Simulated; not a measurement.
# Au: geometry relaxation

System: Au (1 atom in the cell).
Method: DFT, PBEsol, PAW with the program's default frozen-core files, scalar-relativistic, no spin polarisation.

The structure was built on a prototype by a generator; it need not be a known phase. It belongs to a series of runs on one base structure; here: bulk cell relaxed. Figures and captions count atoms from 1; the log counts them from 0 in places.

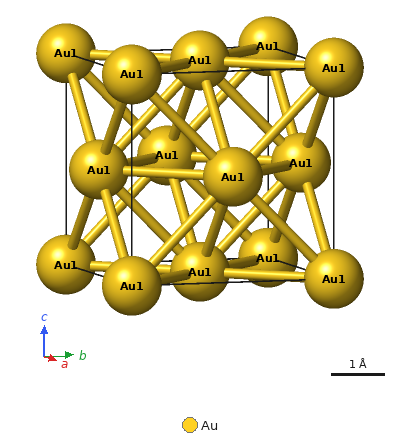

The input geometry (ball-and-stick view of the cell 4 times as large as that of the calculation, set on its symmetry axes, seen slightly off an axis; atoms are numbered from 1 in the order of the input). Near neighbours in the crystal (not all of them lie inside the picture): Au has 12 Au at 2.88 Å.

Input file
```yaml
crystal:
  lattice:
    - [0.0, 2.0388247748, 2.0388247748]
    - [2.0388247748, 0.0, 2.0388247748]
    - [2.0388247748, 2.0388247748, 0.0]
  atoms:
    - { symbol: Au, position: [0.0, 0.0, 0.0] }
kpoints:
  mp_grid: { grid: [18, 18, 18] }
scf:
  occupations: { method: fermi_dirac, width: 0.08 }
hamiltonian:
  xc: pbesol
  pseudopotentials: { kind: paw }
output:
  forces: true
  stress: true
relax:
  f_tol: 0.005
  max_steps: 40
  cell: {}
```

Hardware: 2 threads of Arm Neoverse V2, 24 GiB of memory available, shared host.

Run as:
```bash
dft run input.yaml --threads 2 --pin off --max-ram 4096MiB --backend cpu --events-out ev --progress --plain --runs-dir out
```

Log
```
Engine: dft, aarch64-unknown-linux-gnu
Pseudopotentials: kind: paw
Pseudopotential: Au, paw, valence charge 19, recommended cutoff 420 eV (normal), Au.paw
Functional definition: PBEsol
  exchange = pbesol_x
  correlation = pbesol_c
Crystal: 1 atoms, lattice volume = 16.950 Å³
Basis set: ecut = 420 eV, 331 PW (Γ), exchange–correlation on 40×40×40 points (8 copies of the dense FFT grid, shifted against one another)
Bands: 14, of which v1, the nominal top of the filled ones, is band 10 counted from 1 (9 counted from 0)
Symmetry: 48 space group operations
Space group: Fm-3m (ITA 225), of the structure as read, at distance tolerance 2.6e-5 Å
k-points: 195 of 5832
Non-local potential: Au, projectors of the file, l = 0: 3, l = 1: 2, l = 2: 2, l = 3: 1
PAW form: soft (Blöchl's): semilocal exchange-correlation on the pseudo side does not see the compensation charge
PAW frozen core: Au, regenerated for the run's functional, and the local potential with it (the file was generated under x = pbe(κ = 0.804, μ = 0.2195149727645171), c = pbe(β = 0.06672455060314922))
PAW one-centre angular grid: Au, 590 points (default); XC on 64 Gauss nodes
Initial density: superposition of atomic densities (neutral atoms: chi_scale 0, normalization atom), corrected by the library's trained network
Initial wavefunctions: pseudopotential atomic-orbital guess
Functional: x = pbesol(κ = 0.804, μ = 0.12345679012345678), c = pbesol(β = 0.046)
SCF iter   1: F=—  HF=-13007.104333 eV  |F-HF|=—  |Δ(HF+E_count)|=         —  Δρ=6.22e-3  dr2=6.00e-3  ethr=1.77e-3  ⟨swp⟩=4.6  Hψ=13803  notcnv=0
preconditioner: auto → none  [metal: Δε(μ)=0.022 eV  Ē_g=16.016 eV  σ=0.080 eV  W_gap=0.07  n_scr=8 (ndim 8)  ℏωp=29.9 eV  f_vac=0.000  D(μ)=0.28/eV (n_scr^D=0)  sad-step TF]
SCF iter   2: F=—  HF=-13007.102955 eV  |F-HF|=—  |Δ(HF+E_count)|=   1.38e-3  Δρ=2.71e-3  dr2=1.06e-3  ethr=3.16e-5  ⟨swp⟩=1.0  Hψ=4290  notcnv=0
SCF iter   3: F=—  HF=-13007.102662 eV  |F-HF|=—  |Δ(HF+E_count)|=   2.93e-4  Δρ=3.98e-4  dr2=9.92e-6  ethr=5.57e-6  ⟨swp⟩=2.0  Hψ=3630  notcnv=0
SCF iter   4: F=—  HF=-13007.102667 eV  |F-HF|=—  |Δ(HF+E_count)|=   5.28e-6  Δρ=4.46e-5  dr2=1.65e-7  ethr=5.22e-8  ⟨swp⟩=2.3  Hψ=4010  notcnv=0
iter 5 did not close the SCF: its close was put off for the readings that it lacked (scf_convergence_deferred on its scf_iter line)
SCF iter   5: F=-13007.102668 eV  HF=-13007.102668 eV  |F-HF|=1.75e-10  |Δ(HF+E_count)|=   1.13e-7  Δρ=2.62e-6  dr2=3.22e-10  ethr=8.67e-10  ⟨swp⟩=2.4  Hψ=4427  notcnv=0
SCF iter   6: F=-13007.102668 eV  HF=-13007.102668 eV  |F-HF|=2.55e-11  |Δ(HF+E_count)|=  3.80e-10  Δρ=5.14e-7  dr2=3.69e-11  ethr=1.70e-12  ⟨swp⟩=1.0  Hψ=8076  notcnv=0
SCF 1 converged in 6 iterations: F = -13007.102668 eV  dr2 = 3.69e-11
  greatest PAW one-centre occupation: 1.001 electrons in one spin orbital (limit 2), on the Au atom at site 0 (counted from 0), in its partial waves of l = 0
relax step   1: F+E_penalty+E_count = -13007.10266756 eV  Δ(F+E_penalty+E_count) = +0.000e0 eV  max|allowed force component| = 0.000e0 eV/Å  Δτ_max = 0.0000 Å  P = +0.762 GPa  Ω = 16.950 Å³  (6 SCF iters, dr2 threshold 1.00e-7 eV, accepted)
Crystal: 1 atoms, lattice volume = 17.159 Å³
Initial density: handed on by an earlier stage of this run
Initial wavefunctions: those handed on with the density
iter 1 solved again at ethr=3.83e-7 eV; its pass at ethr=3.10e-3 eV (dr2=7.27e-5 eV) is discarded
SCF iter   1: F=—  HF=-13007.102234 eV  |F-HF|=—  |Δ(HF+E_count)|=         —  Δρ=8.56e-4  dr2=1.27e-4  ethr=3.83e-7  ⟨swp⟩=2.0  Hψ=18353  notcnv=0
eigensolver tolerance schedule calibrated: the retry pair's looser diagonalisation under-reported the residual by θ = 0.43 (0.11/decade); ethr = c·dr2/N_el runs at the constant in force after the calibration composes with the one it found (an armed cap, an earlier calibration), c = 8.3e-2
preconditioner: auto → none  [metal: Δε(μ)=0.067 eV  Ē_g=15.944 eV  σ=0.080 eV  W_gap=0.20  n_scr=8 (ndim 8)  ℏωp=29.7 eV  f_vac=0.000  D(μ)=0.27/eV (n_scr^D=0)]
SCF iter   2: F=—  HF=-13007.102200 eV  |F-HF|=—  |Δ(HF+E_count)|=   3.42e-5  Δρ=3.85e-4  dr2=1.05e-5  ethr=3.83e-7  ⟨swp⟩=2.0  Hψ=3797  notcnv=0
SCF iter   3: F=—  HF=-13007.102196 eV  |F-HF|=—  |Δ(HF+E_count)|=   3.81e-6  Δρ=1.51e-4  dr2=1.81e-6  ethr=4.61e-8  ⟨swp⟩=2.2  Hψ=4386  notcnv=0
SCF iter   4: F=—  HF=-13007.102196 eV  |F-HF|=—  |Δ(HF+E_count)|=   2.76e-7  Δρ=4.07e-5  dr2=1.19e-7  ethr=7.94e-9  ⟨swp⟩=1.6  Hψ=2844  notcnv=0
SCF iter   5: F=-13007.102196 eV  HF=-13007.102196 eV  |F-HF|=3.49e-10  |Δ(HF+E_count)|=   6.50e-9  Δρ=5.76e-6  dr2=2.16e-9  ethr=4.38e-10  ⟨swp⟩=3.0  Hψ=7245  notcnv=0
SCF 2 converged in 5 iterations: F = -13007.102196 eV  dr2 = 2.16e-9
relax step   2: F+E_penalty+E_count = -13007.10219551 eV  Δ(F+E_penalty+E_count) = +4.721e-4 eV  max|allowed force component| = 0.000e0 eV/Å  Δτ_max = 0.0000 Å  P = -1.362 GPa  Ω = 17.159 Å³  energy of the carried Pulay correction = -6.059e-5 eV  (5 SCF iters, dr2 threshold 1.00e-7 eV, rejected (line search))
Crystal: 1 atoms, lattice volume = 17.025 Å³
iter 1 solved again at ethr=1.79e-7 eV; its pass at ethr=3.10e-3 eV (dr2=3.41e-5 eV) is discarded
SCF iter   1: F=—  HF=-13007.102834 eV  |F-HF|=—  |Δ(HF+E_count)|=         —  Δρ=5.49e-4  dr2=5.19e-5  ethr=1.79e-7  ⟨swp⟩=2.0  Hψ=17911  notcnv=0
preconditioner: auto → none  [metal: Δε(μ)=0.031 eV  Ē_g=16.018 eV  σ=0.080 eV  W_gap=0.10  n_scr=8 (ndim 8)  ℏωp=29.8 eV  f_vac=0.000  D(μ)=0.28/eV (n_scr^D=0)]
SCF iter   2: F=—  HF=-13007.102824 eV  |F-HF|=—  |Δ(HF+E_count)|=   9.69e-6  Δρ=2.44e-4  dr2=4.18e-6  ethr=1.79e-7  ⟨swp⟩=2.0  Hψ=3778  notcnv=0
SCF iter   3: F=—  HF=-13007.102816 eV  |F-HF|=—  |Δ(HF+E_count)|=   8.37e-6  Δρ=9.55e-5  dr2=7.12e-7  ethr=2.20e-8  ⟨swp⟩=2.8  Hψ=4594  notcnv=0
SCF iter   4: F=—  HF=-13007.102819 eV  |F-HF|=—  |Δ(HF+E_count)|=   3.03e-6  Δρ=2.48e-5  dr2=4.27e-8  ethr=3.75e-9  ⟨swp⟩=1.0  Hψ=2730  notcnv=0
SCF iter   5: F=—  HF=-13007.102819 eV  |F-HF|=—  |Δ(HF+E_count)|=   2.62e-9  Δρ=3.06e-6  dr2=5.75e-10  ethr=2.25e-10  ⟨swp⟩=2.0  Hψ=2925  notcnv=0
SCF iter   6: F=-13007.102819 eV  HF=-13007.102819 eV  |F-HF|=0.00e0  |Δ(HF+E_count)|=  1.46e-11  Δρ=2.55e-7  dr2=4.08e-12  ethr=1.00e-12  ⟨swp⟩=3.7  Hψ=12056  notcnv=0
SCF 3 converged in 6 iterations: F = -13007.102819 eV  dr2 = 4.08e-12
relax step   3: F+E_penalty+E_count = -13007.10281905 eV  Δ(F+E_penalty+E_count) = -1.515e-4 eV  max|allowed force component| = 0.000e0 eV/Å  Δτ_max = 0.0000 Å  P = -0.014 GPa  Ω = 17.025 Å³  energy of the carried Pulay correction = -2.165e-5 eV  (6 SCF iters, accepted)
Initial wavefunctions: pseudopotential atomic-orbital guess (no wavefunctions were taken with the density)
iter 1 solved again at ethr=1.31e-9 eV; its pass at ethr=3.10e-3 eV (dr2=2.49e-7 eV) is discarded
SCF iter   1: F=—  HF=-13007.102844 eV  |F-HF|=—  |Δ(HF+E_count)|=         —  Δρ=1.09e-5  dr2=3.31e-9  ethr=1.31e-9  ⟨swp⟩=4.2  Hψ=23024  notcnv=0
preconditioner: auto → none  [metal: Δε(μ)=0.035 eV  Ē_g=16.022 eV  σ=0.080 eV  W_gap=0.11  n_scr=8 (ndim 8)  ℏωp=29.8 eV  f_vac=0.000  D(μ)=0.28/eV (n_scr^D=0)]
SCF iter   2: F=—  HF=-13007.102843 eV  |F-HF|=—  |Δ(HF+E_count)|=   7.72e-7  Δρ=5.06e-6  dr2=6.68e-10  ethr=1.74e-11  ⟨swp⟩=2.5  Hψ=4598  notcnv=0
SCF iter   3: F=—  HF=-13007.102843 eV  |F-HF|=—  |Δ(HF+E_count)|=  3.71e-10  Δρ=1.27e-6  dr2=1.53e-10  ethr=3.52e-12  ⟨swp⟩=2.3  Hψ=4067  notcnv=0
SCF iter   4: F=-13007.102843 eV  HF=-13007.102843 eV  |F-HF|=1.82e-12  |Δ(HF+E_count)|=  1.64e-11  Δρ=2.62e-7  dr2=2.50e-12  ethr=1.00e-12  ⟨swp⟩=3.3  Hψ=11224  notcnv=0
SCF 4 converged in 4 iterations: F = -13007.102843 eV  dr2 = 2.50e-12
relax step   4: F+E_penalty+E_count = -13007.10284293 eV  Δ(F+E_penalty+E_count) = -2.388e-5 eV  max|allowed force component| = 0.000e0 eV/Å  Δτ_max = 0.0000 Å  P = -0.016 GPa  Ω = 17.025 Å³  stress off target by 1.59e-2 GPa  SCF on the basis re-selected at this cell (its energy is not comparable with the rows above)  (4 SCF iters)
```

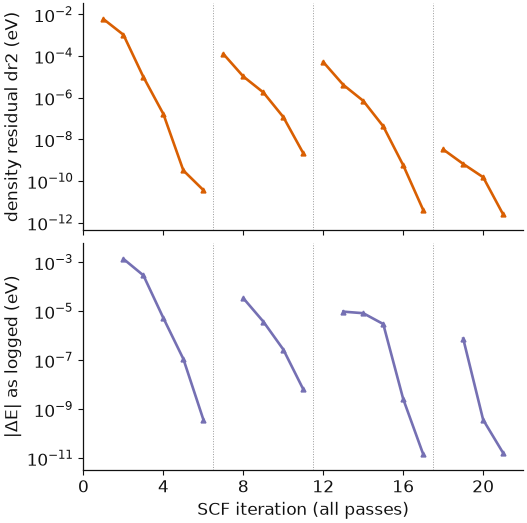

Convergence of the self-consistent field: density residual dr2 and size of the energy change against the SCF iteration. The dotted lines part the SCF passes of the relaxation: geometry steps, rejected trials and re-solves on a re-selected basis. The passes take 6, 5, 6 and 4 iterations.

```
basis re-selected at this cell: Δ(F+E_penalty+E_count) = -2.388e-5 eV, ΔP = -0.002 GPa vs the last step (what re-selecting the basis moved, of the pressure what is left beyond the Pulay correction that the steps carried, after the strain that the cell walked since its last selection, with what the two solves' SCF thresholds leave and, on support functions, any second-order correction that the steps lacked; it is no measure of the basis error at this ecutwfc). This SCF's stress stands 1.59e-2 GPa from its target on what of the cell is left free (relax.cell.stress_tol is 5.00e-2 GPa) and its largest allowed force component is 0.00e0 eV/Å (relax.f_tol is 5.00e-3 eV/Å): within both
SCF converged after 4 iterations
Free energy (F): -13007.102843 eV
Harris-Foulkes:  -13007.102843 eV  (|F-HF|=1.82e-12)
Internal energy: -13007.097004 eV  (E = F + TS)
E sigma→0 (E₀):  -13007.099923 eV
Entropy (-TS):   -0.005839 eV (-5.839 meV/atom)
Fermi energy:    20.463176 eV
--- Per-component energies (eV) ---
  E_band       = -209.866382
  E_kinetic    = 604.664288
  E_local      = -1704.491362  (includes V_loc(G=0)·N_el)
  E_nonlocal   = 77.638410
  E_hartree    = 725.271667
  E_xc         = -226.612858
  E_vxc        = -274.649591  (∫ρ·V_xc dr)
  E_paw        = -9565.712480  (= ΣΔE_a)
  E_vpaw       = -363.572920  (= ΣTr[D̂ρ^β])
  E_aug_tail   = 0.001432  (compensation charges beyond the density's cutoff)
  E_ewald      = -2918.165580
  E_core_change = 0.309479  (= ΣΔE_core)
  E_smearing   = -0.005839  (= −TS)
  E_closure    = 0.000000  (closes the sum)
  Σ components = -13007.102843   (vs F -13007.102843, Δ=0.00e0)
--- Forces (eV/Å), atoms counted from 1 ---
  atom   1  Au    -0.00000000     0.00000000    -0.00000000
  max |Σ_I F_I| component: 6.57e-32 eV/Å
--- Stress (GPa, compression-positive) ---
       -0.015860      -0.000000      -0.000000
        0.000000      -0.015860       0.000000
       -0.000000      -0.000000      -0.015860
  P = ⅓ Tr σ = -0.0159 GPa (-0.159 kbar)
--- Relaxed structure (3 steps of the walk, 2 accepted, 1 SCFs on fresh bases) ---
  F+E_penalty+E_count = -13007.10284293 eV   max|allowed force component| = 0.000e0 eV/Å   (the final SCF, on the basis selected at the relaxed cell)
  cell:  # Å, volume = 17.0246 Å³
    - [-2.547686016447795e-35, 2.0418101348727506, 2.0418101348727506]
    - [2.0418101348727506, -7.643058049343385e-35, 2.0418101348727506]
    - [2.0418101348727506, 2.0418101348727506, -7.643058049343385e-35]
  atoms:
    - { symbol: Au, position: [0.0, 0.0, 0.0] }
```

Trajectory as extended XYZ (Å, eV, eV/Å), 4 frames, from step=1 to step=4
```
1
Lattice="0.0000 2.0388 2.0388 2.0388 0.0000 2.0388 2.0388 2.0388 0.0000" Properties=species:S:1:pos:R:3:forces:R:3 step=1 energy=-13007.10267 pressure_GPa=0.76
Au    0.0000    0.0000    0.0000    0.0000   0.0000   0.0000
1
Lattice="0.0000 2.0472 2.0472 2.0472 0.0000 2.0472 2.0472 2.0472 0.0000" Properties=species:S:1:pos:R:3:forces:R:3 step=2 energy=-13007.10220 pressure_GPa=-1.36 accepted=F
Au    0.0000    0.0000    0.0000    0.0000   0.0000   0.0000
1
Lattice="0.0000 2.0418 2.0418 2.0418 0.0000 2.0418 2.0418 2.0418 0.0000" Properties=species:S:1:pos:R:3:forces:R:3 step=3 energy=-13007.10282 pressure_GPa=-0.01
Au    0.0000    0.0000    0.0000    0.0000   0.0000   0.0000
1
Lattice="0.0000 2.0418 2.0418 2.0418 0.0000 2.0418 2.0418 2.0418 0.0000" Properties=species:S:1:pos:R:3:forces:R:3 step=4 energy=-13007.10284 pressure_GPa=-0.02
Au    0.0000    0.0000    0.0000    0.0000   0.0000   0.0000
```

Results in brief

| quantity | value |
| --- | --- |
| outcome | converged |
| space group (tolerance 0.01 Å) | Fm-3m (225) |
| electrons treated | 19 |
| free energy | −13007.1028 eV |
| Fermi energy | 20.463 eV |
| pressure | −0.02 GPa |
| final volume | 17.02 Å³ |
| largest force (length of the vector) at the end | under 0.001 eV/Å |
| final cell | a = 2.888 Å, b = 2.888 Å, c = 2.888 Å, α = 60.00°, β = 60.00°, γ = 60.00° |
| wall time | 3.3 s (CPU time 6.1 s) |
| peak memory | 0.32 GiB |

Notes

Spin–orbit coupling is left out, which matters for Au.
